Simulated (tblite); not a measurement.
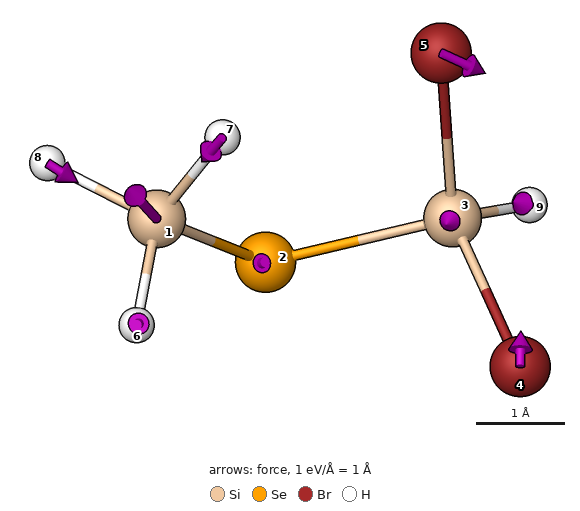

Starting geometry of Si2H4SeBr2 with the computed forces as purple arrows. A ball-and-stick model, seen from a free direction.

Level of theory: tblite 0.8.0, GFN2-xTB geometry optimisation, gas phase. 

Question: What follows when this structure is relaxed?

Answer: It isn't relaxed: the largest force vector, on Si1, is 0.98 eV/Å. The final displacements have little in common with the starting forces (cosine between the two patterns 0.26). Over 87 geometry steps the energy falls by 0.202 eV. H8 moves most after the best rigid fit: 0.64 Å. Largest moves by element: H 0.64 Å, Br 0.53 Å, Se 0.52 Å, Si 0.10 Å. Some distances before and after: Si3–Br4 2.258 → 2.224 Å, Si1–H7 1.486 → 1.458 Å, Si1–H8 1.474 → 1.452 Å, Si1–Se2 2.298 → 2.313 Å. Bond angles that change, for instance: Se2–Si3–Br5 105.7° → 112.6°, H6–Si1–H7 105.9° → 112.5°, Se2–Si1–H8 107.5° → 101.4°. Among other motions, groups turn about Si1–Se2 by about 40°. Cost: 1.1 s on 1 thread of Arm Neoverse N1, with other jobs on the host.
